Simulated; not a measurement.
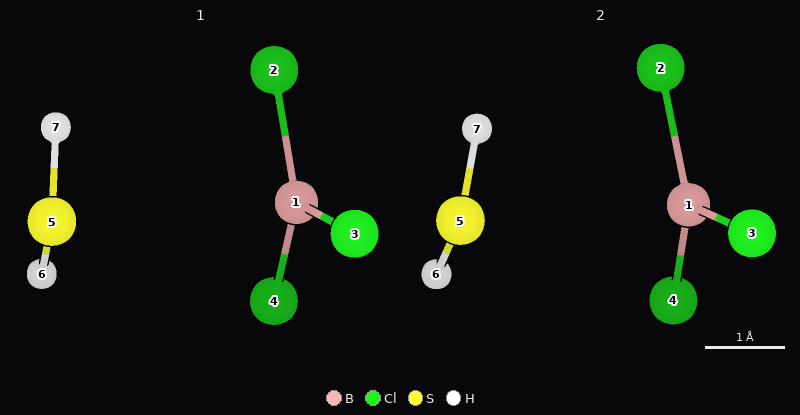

Two geometries of BH$_{2}$SCl$_{3}$, drawn at one scale. One is the start of a relaxation, the other its converged end. The picture is a ball-and-stick view, seen at a tilt.

All numbers below come from RKS PBE-D4/def2-SVP. Settings: no spin polarisation; force threshold 0.03 eV/Å; at most 50 steps.

### Which one is relaxed?

Structure 1 is the relaxed one. The run was meant to prepare an end point of a later path (reaction) calculation, from a guessed geometry; whether the relaxed structure still is that end point isn't judged here. The largest move after the best rigid fit is that of H7, 0.29 Å. Largest moves by element: H 0.29 Å, Cl 0.18 Å, B 0.11 Å, S 0.11 Å. Among the contacts that change: B1–Cl2 1.829 → 1.762 Å, S5–H7 1.384 → 1.360 Å. After 4 accepted moves (5 points after the start) the energy has fallen by 1.49 kcal/mol. Largest force component: 0.94 eV/Å at the start, 0.0066 eV/Å at the end. The line search rejected the trial step at point 2 of the run, counted from 0. Cost: 10 s on 2 threads of Intel(R) Xeon(R) Platinum 8259CL CPU @ 2.50GHz (Skylake/Cascade Lake), with other jobs on the host, peak memory 0.15 GiB.

Limits of the set-up: the start holds two separate molecules, 2.6 Å apart at their closest, whose relative position is a soft coordinate.
